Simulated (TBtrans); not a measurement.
# Transmission: carbon nanotube (3, 3); one C replaced by Co

The transmission of a carbon nanotube (3, 3); one C replaced by Co, at zero bias (PBEsol in SIESTA and TBtrans, SZP basis). The grey steps count the channels that the perfect lead has open at each energy, the most that could pass.

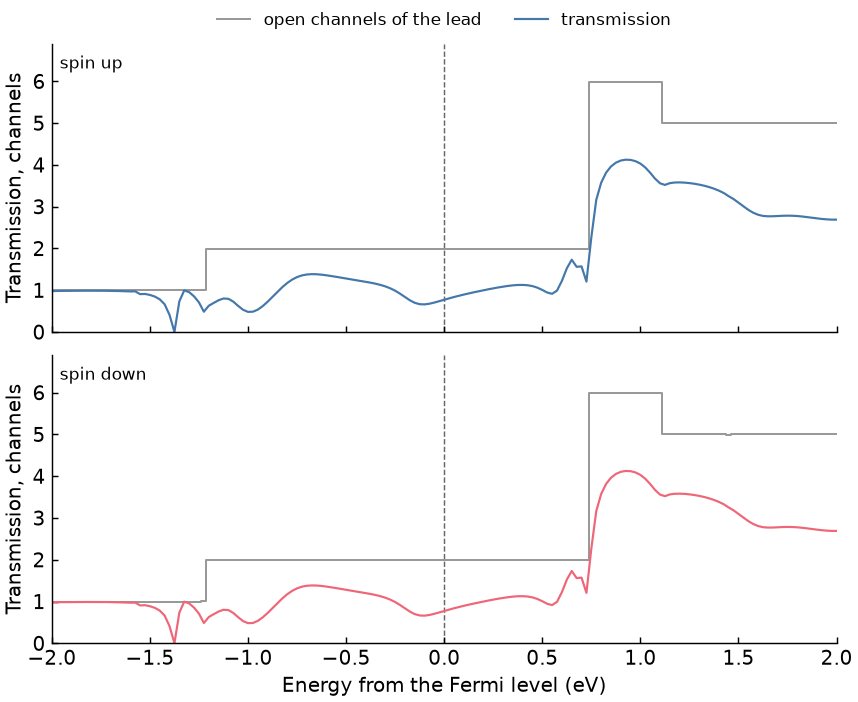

At the Fermi level 0.772 of two spin-up and 0.773 of two spin-down channels get through, together 0.772 G₀ (G₀ = 2e²/h, both spins of one channel). From −2.0 to −1.6 eV for spin up over 95 % of what the lead offers passes. From −2.0 to −1.6 eV for spin down over 95 % of what the lead offers passes.

Values given without a source come from calculations.

The run (TBtrans, transmission, PBEsol, spin-polarised, CoC119, 120 atoms, k-mesh 1×1×2, basis SZP, transverse mesh 1×1) took 4.6 min on 4 MPI ranks of Arm Neoverse V1, shared host. The earlier runs whose files it reads are not counted.
